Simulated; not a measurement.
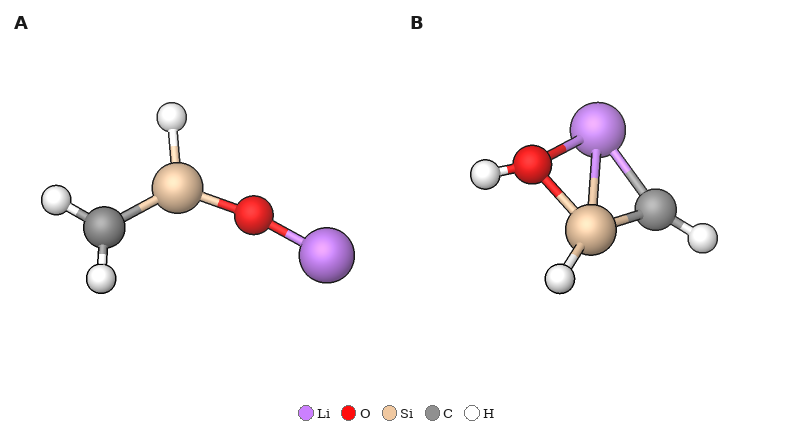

2 stationary structures of one formula. Geometries: PBE0-D4/def2-TZVP. Electronic energies: RHF-CCSD(T) (frozen core)/def2-TZVPP, without zero-point energy. No frequency run is at hand to confirm each as a minimum. Each is one conformer, not always the lowest.

Rank them by energy, lowest first.

Answer. A is lowest (Cs); B lies 152.3 kJ/mol above it (C1).

Give E(B) − E(A) in kJ/mol at these levels too: ωB97M-V/def2-TZVPP; PBE0-D4/def2-TZVP; PBE0-D4/def2-TZVPP; RHF-CCSD(T) (frozen core)/def2-TZVPP; r2SCAN-D4/def2-TZVPP; PBE-D4/def2-TZVPP; B3LYP-D4/def2-TZVPP.

```json
{"level": "ωB97M-V/def2-TZVPP", "E(B) − E(A) (kJ/mol)": "+158.9"}
{"level": "PBE0-D4/def2-TZVP", "E(B) − E(A) (kJ/mol)": "+156.6"}
{"level": "PBE0-D4/def2-TZVPP", "E(B) − E(A) (kJ/mol)": "+154.0"}
{"level": "RHF-CCSD(T) (frozen core)/def2-TZVPP", "E(B) − E(A) (kJ/mol)": "+152.3"}
{"level": "r2SCAN-D4/def2-TZVPP", "E(B) − E(A) (kJ/mol)": "+155.2"}
{"level": "PBE-D4/def2-TZVPP", "E(B) − E(A) (kJ/mol)": "+146.9"}
{"level": "B3LYP-D4/def2-TZVPP", "E(B) − E(A) (kJ/mol)": "+164.9"}
```

Cost: 14 timed runs behind this (inputs of 7 atoms) needed 1.8 to 30 s of wall time each (median 4.1 s), on 2 threads of Arm Neoverse V1. For example: PBE-D4/def2-TZVPP (2 runs), 1.8 to 2.4 s each; CCSD(T)/def2-TZVPP (2 runs), 29 to 30 s each. This isn't a like-for-like benchmark. The hosts were shared with other jobs. The program was a development build.
